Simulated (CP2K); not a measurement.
# 2-pyridone: bond lengths and angles

2-pyridone (C₅H₅NO), its geometry optimised with PBE in CP2K. Hydrogen atoms carry no label.

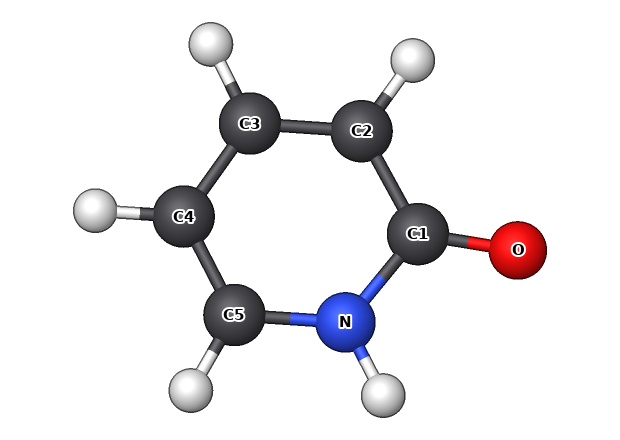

All atoms other than hydrogen lie in one plane, to within 0.01 Å. Among the bonds without hydrogen the shortest is an O–C bond with 1.240 Å, the longest a C–C bond with 1.449 Å.

| bond | length (Å) |
| --- | --- |
| O–C1 | 1.240 |
| C1–C2 | 1.449 |
| C1–N | 1.423 |
| C2–C3 | 1.372 |
| C3–C4 | 1.424 |
| C4–C5 | 1.369 |
| C5–N | 1.365 |

| angle | degrees |
| --- | --- |
| O–C1–C2 | 127.3 |
| O–C1–N | 119.9 |
| C2–C1–N | 112.7 |
| C1–C2–C3 | 121.8 |
| C2–C3–C4 | 121.6 |
| C3–C4–C5 | 118.1 |
| C4–C5–N | 120.2 |
| C1–N–C5 | 125.6 |

Run time: 2 min on 4 threads of Arm Neoverse V2, shared host (CP2K, relaxation, PBE, C5H5NO, 12 atoms, basis TZV2P-MOLOPT).
